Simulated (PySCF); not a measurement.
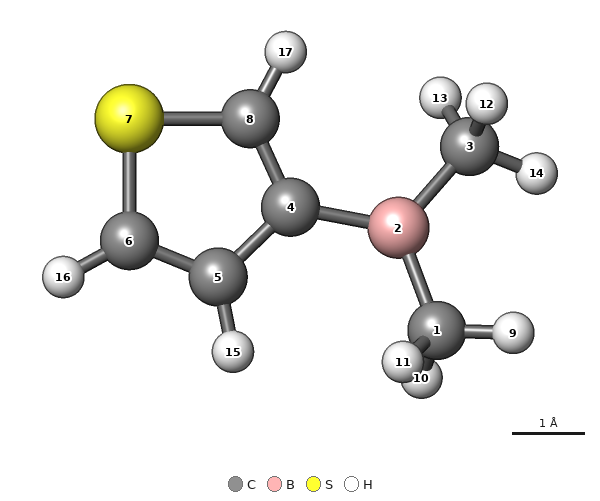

**Figure 1.** The structure (ball-and-stick view, seen at a tilt; atoms are numbered from 1 in the order of the input).

**NMR shielding calculation of C₆H₉BS**

The run: NMR shielding calculation of C₆H₉BS, SMILES CB(C)c1ccsc1. Method and program: GIAO PBE0/3-21G NMR shielding, non-relativistic, gas phase (PySCF 2.14.0).

The geometry comes from this level: GFN2-xTB. It belongs to a series of runs on one base structure; here: PBE0/3-21G; damp 0.1. Figures and captions count atoms from 1; the log counts them from 0 in places.

**Input file**
```
{"job": {"kind": "nmr", "xc": "PBE0", "basis": "3-21G", "pop": false, "scf": {"damp": 0.1}}, "charge": 0, "multiplicity": 1}
C     -1.432101     1.521186    -0.094887
B     -0.889591     0.039620    -0.029920
C     -1.898083    -1.175141    -0.022921
C      0.639314    -0.210729     0.037678
C      1.651933     0.786121    -0.130056
C      2.912199     0.312139    -0.012902
S      2.934190    -1.379685     0.320407
C      1.222429    -1.427140     0.282349
H     -2.493277     1.603327     0.128495
H     -1.292345     1.911089    -1.104041
H     -0.897156     2.197812     0.568979
H     -2.060725    -1.492828     1.007891
H     -1.532614    -2.048218    -0.558774
H     -2.875936    -0.919198    -0.424191
H      1.430737     1.816974    -0.340554
H      3.841418     0.840954    -0.097553
H      0.732611    -2.364253     0.460091
```

The first line tells a small driver script what to run in PySCF; the rest is the geometry in Å.

Command:
```bash
OMP_NUM_THREADS=1 python <driver script> task.json out
```

**Log**
```
final grid: 138552 points
cycle   1  E = -653.1901894040  dE =  8.224e-01  |g| = 4.496e-01  |ddm| = 4.288e+00
cycle   2  E = -653.1568047186  dE =  3.338e-02  |g| = 5.562e-01  |ddm| = 1.203e+00
cycle   3  E = -653.2417990722  dE = -8.499e-02  |g| = 1.184e-01  |ddm| = 8.256e-01
cycle   4  E = -653.2457377537  dE = -3.939e-03  |g| = 2.537e-02  |ddm| = 1.780e-01
cycle   5  E = -653.2458980935  dE = -1.603e-04  |g| = 5.283e-03  |ddm| = 3.269e-02
cycle   6  E = -653.2459059289  dE = -7.835e-06  |g| = 1.270e-03  |ddm| = 8.399e-03
cycle   7  E = -653.2459063057  dE = -3.769e-07  |g| = 4.782e-04  |ddm| = 1.843e-03
cycle   8  E = -653.2459063657  dE = -6.001e-08  |g| = 1.019e-04  |ddm| = 7.683e-04
cycle   9  E = -653.2459063683  dE = -2.588e-09  |g| = 5.137e-05  |ddm| = 2.069e-04
cycle  10  E = -653.2459063691  dE = -7.531e-10  |g| = 1.040e-05  |ddm| = 8.570e-05
converged SCF energy = -653.2459063691

GIAO shielding tensors (ppm)
atom      isotropic    diamagn.    paramagn.     s11        s22        s33       span
  0 C      194.560     252.518     -57.958    182.222    196.279    205.177     22.955
  1 B       61.039     179.156    -118.117      3.213     41.838    138.065    134.851
  2 C      195.243     252.310     -57.067    182.880    196.767    206.083     23.203
  3 C       80.976     245.834    -164.858      9.395     58.701    174.832    165.437
  4 C       92.744     252.570    -159.825     22.094     84.731    171.408    149.314
  5 C       92.822     270.670    -177.848     21.187     91.701    165.578    144.390
  6 S      384.233    1054.062    -669.829    275.479    398.438    478.783    203.303
  7 C       79.291     261.085    -181.794      3.095     70.403    164.375    161.281
  8 H       31.771      31.429       0.342     27.441     30.919     36.952      9.511
  9 H       31.989      30.878       1.111     27.735     30.963     37.270      9.535
 10 H       31.683      31.459       0.224     26.864     31.581     36.603      9.739
 11 H       32.046      30.691       1.356     27.946     30.866     37.328      9.382
 12 H       31.577      31.497       0.080     26.590     31.730     36.411      9.821
 13 H       31.793      31.262       0.531     27.478     30.859     37.042      9.565
 14 H       25.700      31.708      -6.009     21.638     25.692     29.768      8.130
 15 H       26.221      32.916      -6.695     22.949     26.128     29.586      6.637
 16 H       25.407      31.937      -6.530     21.662     25.231     29.327      7.665
```

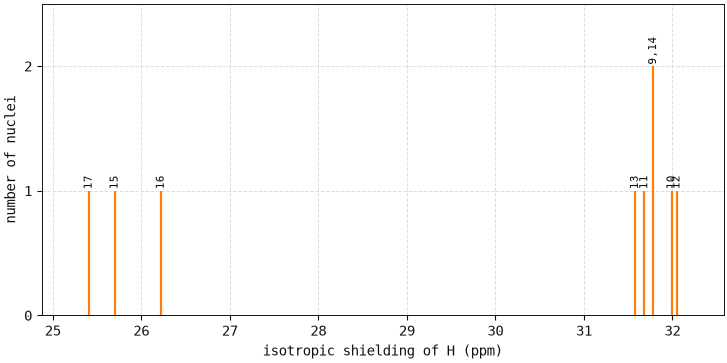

**Figure 2.** Isotropic shieldings of the hydrogen nuclei in this fixed geometry, labelled by atom number; shielding grows to the right, so chemical shift grows to the left. The least shielded is H17 (25.4 ppm), the most shielded H12 (32.0 ppm).

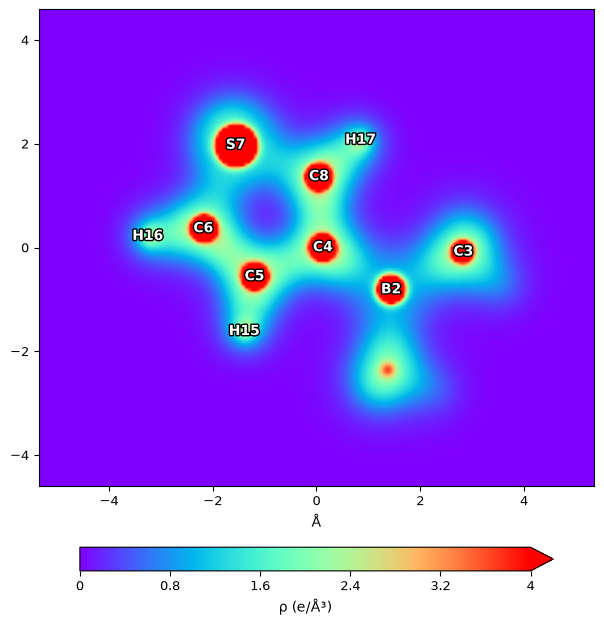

**Figure 3.** Electron density on the plane of atoms C6, S7 and C8. The plane passes through B, C, S and H nuclei. C–B (1.55 Å): ρ at the midpoint is about 1.4 e/Å³. C–S (1.71 Å): ρ at the midpoint is about 1.3 e/Å³.

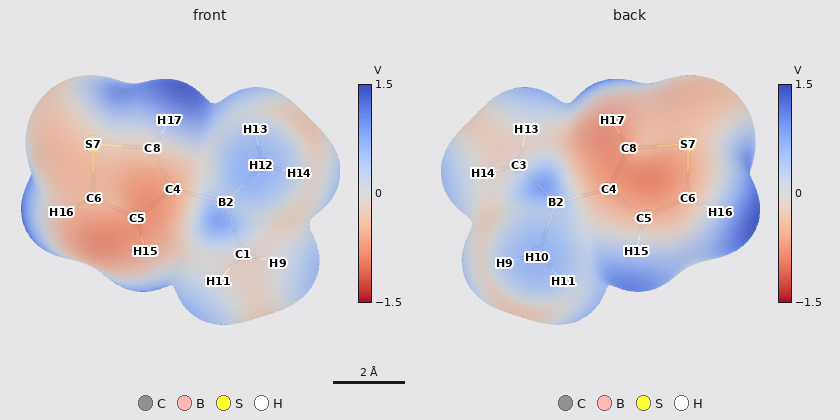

**Figure 4.** The molecular electrostatic potential painted on the density surface at 0.002 e/bohr³, seen at a tilt and from behind; the colour scale runs from red (negative) to blue (positive).

**Key numbers**

- outcome: converged
- total energy: −653.245906 hartree
- HOMO: −6.93 eV
- LUMO: −0.97 eV
- dipole moment: 0.30 D
- isotropic shielding, C: 79.3 to 195.2 ppm
- isotropic shielding, B: 61.0 ppm
- isotropic shielding, S: 384.2 ppm
- isotropic shielding, H: 25.4 to 32.0 ppm
- hardware: 1 CPU thread, shared host
- wall time: 42 s
- peak memory: 0.58 GiB

Settings chosen away from the usual ones: PBE0/3-21G; damp 0.1.
